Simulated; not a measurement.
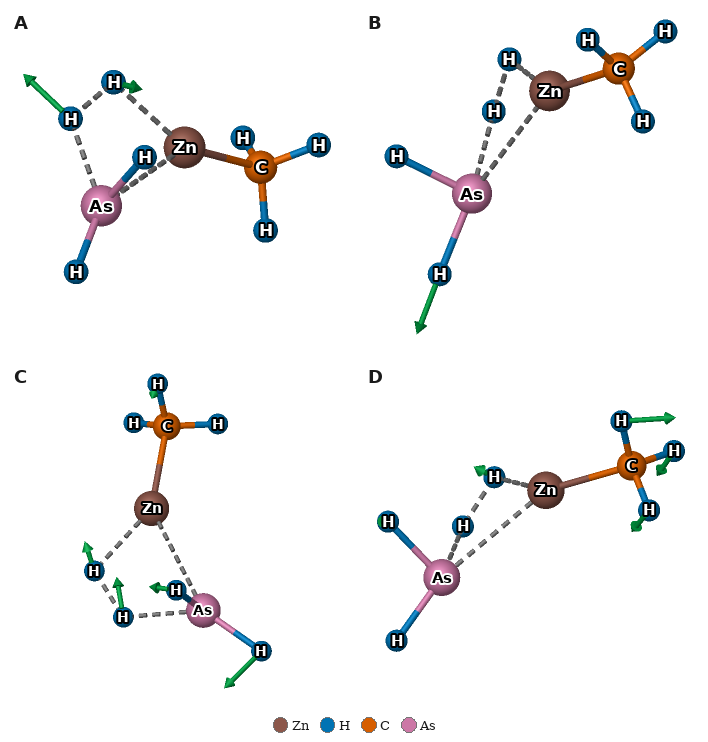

4 normal modes of one molecule or complex, as arrows. Broken sticks mark bonds that form or break. Harmonic vibrations computed with RKS PBE0-D4/def2-TZVP at a stationary point of the same level. It is a saddle point of order 1.

Question: Match the panels to the wavenumbers 486 cm⁻¹, 677 cm⁻¹, 1573 cm⁻¹, 2125 cm⁻¹.

Answer: A: 1573 cm⁻¹
B: 2125 cm⁻¹
C: 486 cm⁻¹
D: 677 cm⁻¹

The PBE0-D4/def2-TZVP vibrational analysis behind this (10 atoms in its input) took 84 s (wall time) on 8 threads of Arm Neoverse V1. The host was shared, so the time is rough. The program was a development build.
